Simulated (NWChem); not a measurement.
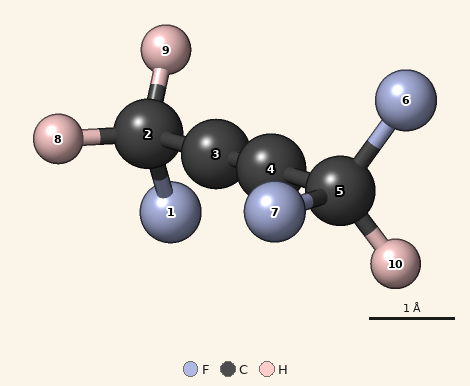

The structure as given in the input (ball-and-stick view, seen at a tilt; atoms are numbered from 1 in the order of the input). Bond lengths as drawn: C–C 1.20 to 1.46 Å, C–F 1.36 to 1.38 Å and C–H 1.09 Å.

## C$_{4}$H$_{3}$F$_{3}$: energy and gradient calculation (part 1 of 2)

C$_{4}$H$_{3}$F$_{3}$, computed with HF/def2-SVP, RHF (NWChem 7.3.0).

The geometry comes from this level: PBE0-D4/def2-TZVP.

## Log
```
Northwest Computational Chemistry Package (NWChem) 7.3.0
             --------------------------------------------------------

           Job information
           ---------------

    nwchem branch   = 7.3.0
    use scalapack   = T
    input           = c4h3f3.nw
    prefix          = c4h3f3.
    data base       = ./c4h3f3.db
    status          = startup
    nproc           =        1

           Memory information
           ------------------

    heap     =     72089600 doubles =      550.0 Mbytes
    stack    =     72089597 doubles =      550.0 Mbytes
    global   =    144179200 doubles =     1100.0 Mbytes (distinct from heap & stack)
    total    =    288358397 doubles =     2200.0 Mbytes
    verify   = yes
    hardfail = no

           Directory information
           ---------------------

  0 permanent = .
  0 scratch   = .

                                NWChem Input Module
                                -------------------

                             Geometry "geometry" -> ""
                             -------------------------

 Output coordinates in a.u. (scale by  1.000000000 to convert to a.u.)

  No.       Tag          Charge          X              Y              Z
 ---- ---------------- ---------- -------------- -------------- --------------
    1 F                    9.0000    -5.38874302    -0.30594666     0.31558426
    2 C                    6.0000    -3.48030860     1.21528287     1.22265280
    3 C                    6.0000    -1.02423156     0.35167803     0.36226050
    4 C                    6.0000     1.03141252    -0.31766296    -0.31936372
    5 C                    6.0000     3.47123792    -1.22492047    -1.21188136
    6 F                    9.0000     4.67688319     0.58978352    -2.55887815
    7 F                    9.0000     4.98434163    -1.84853010     0.75834709
    8 H                    1.0000    -3.55684251     1.19014951     3.28925729
    9 H                    1.0000    -3.82234903     3.14658297     0.56691784
   10 H                    1.0000     3.26563572    -2.89298172    -2.41884944

      Atomic Mass
      -----------

      F                 18.998400
      C                 12.000000
      H                  1.007825

 Effective nuclear repulsion energy (a.u.)     272.1021051158

            Nuclear Dipole moment (a.u.)
            ----------------------------
        X                 Y               Z
 ---------------- ---------------- ----------------
    34.3274420600   -12.4922235800   -11.6051861900

            XYZ format geometry
            -------------------
    10
 geometry
 F                    -2.85160021    -0.16190001     0.16700001
 C                    -1.84170013     0.64310005     0.64700005
 C                    -0.54200004     0.18610001     0.19170001
 C                     0.54580004    -0.16810001    -0.16900001
 C                     1.83690013    -0.64820004    -0.64130004
 F                     2.47490018     0.31210002    -1.35410010
 F                     2.63760019    -0.97820007     0.40130003
 H                    -1.88220013     0.62980004     1.74060012
 H                    -2.02270014     1.66510012     0.30000002
 H                     1.72810013    -1.53090011    -1.28000009

 ==============================================================================
                                internuclear distances
 ------------------------------------------------------------------------------
       center one      |      center two      | atomic units |       a.u.
 ------------------------------------------------------------------------------
    2 C                |   1 F                |     2.60366  |     2.60366
    3 C                |   2 C                |     2.74197  |     2.74197
    4 C                |   3 C                |     2.26678  |     2.26678
    5 C                |   4 C                |     2.75181  |     2.75181
    6 F                |   5 C                |     2.56147  |     2.56147
    7 F                |   5 C                |     2.56128  |     2.56128
    8 H                |   2 C                |     2.06817  |     2.06817
    9 H                |   2 C                |     2.06807  |     2.06807
   10 H                |   5 C                |     2.06917  |     2.06917
 ------------------------------------------------------------------------------
                         number of included internuclear distances:          9
 ==============================================================================

 ==============================================================================
                                 internuclear angles
 ------------------------------------------------------------------------------
        center 1       |       center 2       |       center 3       |  degrees
 ------------------------------------------------------------------------------
    1 F                |   2 C                |   3 C                |   111.30
    1 F                |   2 C                |   8 H                |   108.29
    1 F                |   2 C                |   9 H                |   108.30
    3 C                |   2 C                |   8 H                |   110.05
    3 C                |   2 C                |   9 H                |   110.05
    8 H                |   2 C                |   9 H                |   108.79
    2 C                |   3 C                |   4 C                |   178.50
    3 C                |   4 C                |   5 C                |   177.34
    4 C                |   5 C                |   6 F                |   110.75
    4 C                |   5 C                |   7 F                |   110.77
    4 C                |   5 C                |  10 H                |   111.52
    6 F                |   5 C                |   7 F                |   107.39
    6 F                |   5 C                |  10 H                |   108.13
    7 F                |   5 C                |  10 H                |   108.13
 ------------------------------------------------------------------------------
                            number of included internuclear angles:         14
 ==============================================================================

 Summary of "ao basis" -> "" (spherical)
 ------------------------------------------------------------------------------
       Tag                 Description            Shells   Functions and Types
 ---------------- ------------------------------  ------  ---------------------
 *                          def2-SVP                  on all atoms

                      Basis "ao basis" -> "ao basis" (spherical)
                      -----
  [basis functions not shown]

 Summary of "ao basis" -> "ao basis" (spherical)
 ------------------------------------------------------------------------------
       Tag                 Description            Shells   Functions and Types
 ---------------- ------------------------------  ------  ---------------------
 F                          def2-SVP                 6       14   3s2p1d
 C                          def2-SVP                 6       14   3s2p1d
 H                          def2-SVP                 3        5   2s1p

                                 NWChem SCF Module
                                 -----------------

  ao basis        = "ao basis"
  functions       =   113
  atoms           =    10
  closed shells   =    27
  open shells     =     0
  charge          =   0.00
  wavefunction    = RHF
  input vectors   = atomic
  output vectors  = ./c4h3f3.movecs
  use symmetry    = F
  symmetry adapt  = F

 Summary of "ao basis" -> "ao basis" (spherical)
 ------------------------------------------------------------------------------
       Tag                 Description            Shells   Functions and Types
 ---------------- ------------------------------  ------  ---------------------
 F                          def2-SVP                 6       14   3s2p1d
 C                          def2-SVP                 6       14   3s2p1d
 H                          def2-SVP                 3        5   2s1p

 Forming initial guess at       0.1s

      Superposition of Atomic Density Guess
      -------------------------------------

 Sum of atomic energies:        -449.87461325

      Non-variational initial energy
      ------------------------------

 Total energy =    -452.799729
 1-e energy   =   -1161.403733
 2-e energy   =     436.501899
 HOMO         =      -0.332332
 LUMO         =       0.012666

 Starting SCF solution at       0.4s

 ----------------------------------------------
         Quadratically convergent ROHF

 Convergence threshold     :          1.000E-08
 Maximum no. of iterations :           80
 Final Fock-matrix accuracy:          1.000E-10
 ----------------------------------------------

              iter       energy          gnorm     gmax       time
             ----- ------------------- --------- --------- --------
                 1     -450.9523313241  1.53D+00  2.71D-01      1.1
                 2     -451.0819540268  4.15D-01  6.31D-02      2.6
                 3     -451.0960250787  2.44D-02  5.41D-03      4.6
                 4     -451.0960869768  4.25D-04  1.78D-04      7.6
                 5     -451.0960870461  1.11D-07  2.25D-08     13.2
                 6     -451.0960870461  5.27D-10  1.99D-10     17.0

       Final RHF  results
       ------------------

         Total SCF energy =   -451.096087046066
      One-electron energy =  -1163.749617157462
      Two-electron energy =    440.551424995623
 Nuclear repulsion energy =    272.102105115773

        Time for solution =     16.6s

             Final eigenvalues
             -----------------

              1
    1  -26.3133
    2  -26.3132
    3  -26.2908
    4  -11.4473
    5  -11.3615
    6  -11.2783
    7  -11.2683
    8   -1.6531
    9   -1.5880
   10   -1.5860
   11   -1.0962
   12   -1.0207
   13   -0.9486
   14   -0.8154
   15   -0.7942
   16   -0.7734
   17   -0.7479
   18   -0.7313
   19   -0.7155
   20   -0.6783
   21   -0.6540
   22   -0.6414
   23   -0.5934
   24   -0.5741
   25   -0.5710
   26   -0.4383
   27   -0.4298
   28    0.1333
   29    0.1520
   30    0.1842
   31    0.2061
   32    0.2439
   33    0.3365
   34    0.3517
   35    0.3838
   36    0.3898
   37    0.4021

                       ROHF Final Molecular Orbital Analysis
                       -------------------------------------

 Vector   11  Occ=2.000000D+00  E=-1.096188D+00
              MO Center= -5.7D-02,  2.6D-02,  2.9D-02, r^2= 2.2D+00
   Bfn.  Coefficient  Atom+Function         Bfn.  Coefficient  Atom+Function
  ----- ------------  ---------------      ----- ------------  ---------------
    30      0.376668   3 C  s                44      0.367313   4 C  s
    16      0.211047   2 C  s                29     -0.194838   3 C  s
    43     -0.190821   4 C  s                58      0.189000   5 C  s
    31      0.168445   3 C  s                45      0.164633   4 C  s

 Vector   12  Occ=2.000000D+00  E=-1.020683D+00
              MO Center=  1.8D-02,  1.8D-03,  4.7D-03, r^2= 4.9D+00
   Bfn.  Coefficient  Atom+Function         Bfn.  Coefficient  Atom+Function
  ----- ------------  ---------------      ----- ------------  ---------------
    16      0.331501   2 C  s                58     -0.329806   5 C  s
    44     -0.182033   4 C  s                15     -0.160553   2 C  s
    57      0.150411   5 C  s

 Vector   13  Occ=2.000000D+00  E=-9.485941D-01
              MO Center=  1.9D-01, -4.2D-02, -4.3D-02, r^2= 4.5D+00
   Bfn.  Coefficient  Atom+Function         Bfn.  Coefficient  Atom+Function
  ----- ------------  ---------------      ----- ------------  ---------------
    58      0.298083   5 C  s                16      0.269702   2 C  s
    32     -0.210312   3 C  px               46      0.205264   4 C  px
    44     -0.178584   4 C  s                30     -0.176158   3 C  s

 Vector   14  Occ=2.000000D+00  E=-8.154121D-01
              MO Center=  1.7D+00, -3.7D-01, -4.2D-01, r^2= 3.0D+00
   Bfn.  Coefficient  Atom+Function         Bfn.  Coefficient  Atom+Function
  ----- ------------  ---------------      ----- ------------  ---------------
    75      0.272912   6 F  py               90      0.272531   7 F  pz
    60      0.255864   5 C  px               46     -0.205574   4 C  px
    78     -0.173484   6 F  py               93     -0.173986   7 F  pz
    30      0.154296   3 C  s                61     -0.154989   5 C  py

 Vector   15  Occ=2.000000D+00  E=-7.941801D-01
              MO Center=  2.2D+00, -5.5D-01, -6.1D-01, r^2= 1.8D+00
   Bfn.  Coefficient  Atom+Function         Bfn.  Coefficient  Atom+Function
  ----- ------------  ---------------      ----- ------------  ---------------
    76      0.355529   6 F  pz               89      0.331010   7 F  py
    79     -0.232480   6 F  pz               61     -0.218954   5 C  py
    92     -0.217048   7 F  py               60     -0.178651   5 C  px
   109      0.179203  10 H  s

 Vector   16  Occ=2.000000D+00  E=-7.734417D-01
              MO Center=  2.5D+00, -3.6D-01, -4.9D-01, r^2= 1.7D+00
   Bfn.  Coefficient  Atom+Function         Bfn.  Coefficient  Atom+Function
  ----- ------------  ---------------      ----- ------------  ---------------
    88      0.327193   7 F  px               74     -0.296870   6 F  px
    62      0.260344   5 C  pz               75     -0.245072   6 F  py
    90      0.225629   7 F  pz               91     -0.212010   7 F  px
    77      0.192885   6 F  px               61     -0.191344   5 C  py
    78      0.156792   6 F  py

 Vector   17  Occ=2.000000D+00  E=-7.478851D-01
              MO Center= -1.8D+00,  1.8D-01,  3.1D-01, r^2= 2.7D+00
   Bfn.  Coefficient  Atom+Function         Bfn.  Coefficient  Atom+Function
  ----- ------------  ---------------      ----- ------------  ---------------
     5      0.299989   1 F  py               18      0.266442   2 C  px
    32     -0.249752   3 C  px                6      0.230561   1 F  pz
     8     -0.198093   1 F  py                4     -0.153221   1 F  px
     9     -0.152144   1 F  pz
```

The NWChem run behind this (10 atoms in its input) took 20 s of wall time on one thread of Intel Xeon Platinum 8488C (Sapphire Rapids). Command: `nwchem c4h3f3.nw > c4h3f3.out`. The host was shared with other jobs, which can slow a run.
